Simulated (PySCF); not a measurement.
**Run report: Rn²⁺, atomic calculation**

System: Rn²⁺, configuration 1s2 2s2 2p6 3s2 3p6 3d10 4s2 4p6 4d10 4f14 5s2 5p6 5d10 6s2 6p3 6d1, multiplicity 5.
Method: unrestricted HF, aug-cc-pVTZ-DK3, spin-free X2C-1e, Gaussian nucleus (PySCF).

## Input file
```python
from pyscf import gto, scf, dft, mp, cc
import basis_set_exchange as bse
mol = gto.M(atom="Rn 0 0 0", charge=2, spin=4, symmetry="D2h",
            basis=gto.basis.parse(bse.get_basis("aug-cc-pVTZ-DK3", elements=["Rn"], fmt="nwchem", header=False)),
            nucmod="G")
mf = scf.UHF(mol).sfx2c1e()
mf.irrep_nelec = {'Ag': (12, 12), 'B1g': (4, 3), 'B2g': (3, 3), 'B3g': (3, 3), 'Au': (1, 1), 'B1u': (7, 6), 'B2u': (7, 6), 'B3u': (7, 6)}
mf.kernel()
```

The script is an equivalent of what the driver set up; the driver started from orbitals of its own, so the log can be shorter than this script's would be, and it computed the properties (radii, ⟨L²⟩, response) afterwards. It held the occupations shell by shell, which the script's counts by irreducible representation don't always enforce.

Launched within a batch (the task file carries these settings):
```bash
OMP_NUM_THREADS=1 python <driver script> TASK.json OUT
```

## Output (extracts)
```
damping factor = 0
level_shift factor = 0
DIIS = <class 'pyscf.scf.diis.CDIIS'>
diis_start_cycle = 1
diis_space = 10
diis_damp = 0
SCF conv_tol = 1e-09
SCF conv_tol_grad = None
number electrons alpha = 44  beta = 40
cycle= 1 E= -23551.6141065246  delta_E= -0.00195  |g|= 0.0123  |ddm|= 0.0607
cycle= 2 E= -23551.6142604467  delta_E= -0.000154  |g|= 0.00394  |ddm|= 0.0154
cycle= 3 E= -23551.6142791675  delta_E= -1.87e-05  |g|= 0.000437  |ddm|= 0.00793
cycle= 4 E= -23551.6142794614  delta_E= -2.94e-07  |g|= 0.000119  |ddm|= 0.00167
cycle= 5 E= -23551.6142794767  delta_E= -1.52e-08  |g|= 2.57e-05  |ddm|= 0.000418
cycle= 6 E= -23551.6142794775  delta_E= -8.44e-10  |g|= 1.77e-06  |ddm|= 0.00012
converged SCF energy = -23551.6142794775  <S^2> = 6.0036105  2S+1 = 5.001444
```

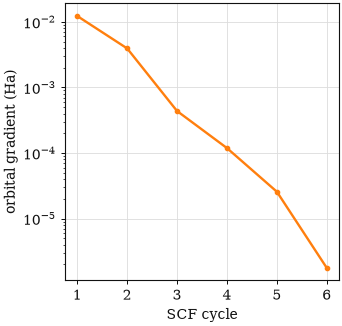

**Figure 1.** Convergence: orbital gradient against the SCF cycle. The residual falls at every step. It goes from 0.012 to 1.8×10⁻⁶ in 6 steps.

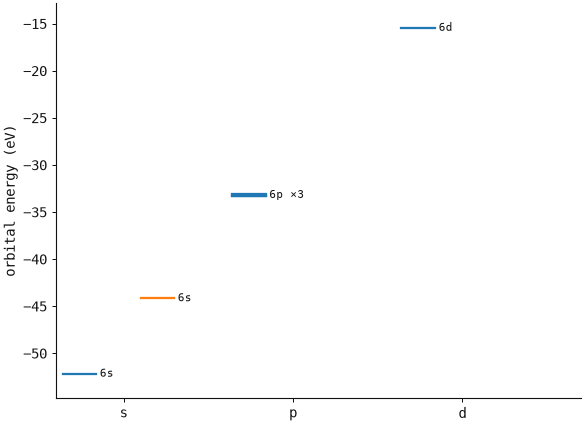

**Figure 2.** Orbital energies of the mean field, from the top down to −52.2 eV, by angular momentum, α spin at the left of each column and β at the right; ×n counts the orbitals under one label. Empty levels that the record names by l alone aren't drawn. The highest filled orbital is 6d α at −15.4 eV, the lowest empty one p β at −19.4 eV.

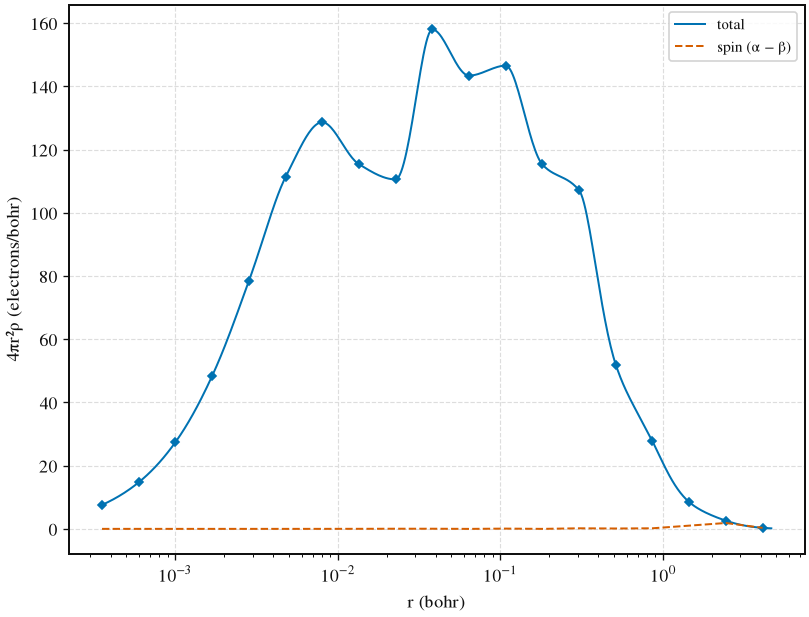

**Figure 3.** Spherically averaged radial density 4πr²ρ of the mean field and its spin part; markers are the stored points, which are sparse, and the line is a monotone interpolation between them. The largest stored value is 158 electrons/bohr at r = 0.038 bohr. Root-mean-square radii of the shells: 5s 0.821, 5p 0.924, 5d 1.14, 6s 1.93, 6p 2.34, 6d 3.50 bohr.

## Results in brief

```tsv
quantity	value
outcome	converged
total energy	−23551.6143 hartree
⟨S²⟩	6.004
⟨L²⟩	6.04
SCF iterations	6
hardware	1 CPU thread, shared host
CPU time	0.92 s (integrals apart)
```

## Remarks

Radii and densities are those of the two-component orbitals, without the picture-change correction, so the innermost s shells come out slightly too small (about 1 % for 1s near Z = 40, more for heavier atoms). This is not the ground configuration of the species.
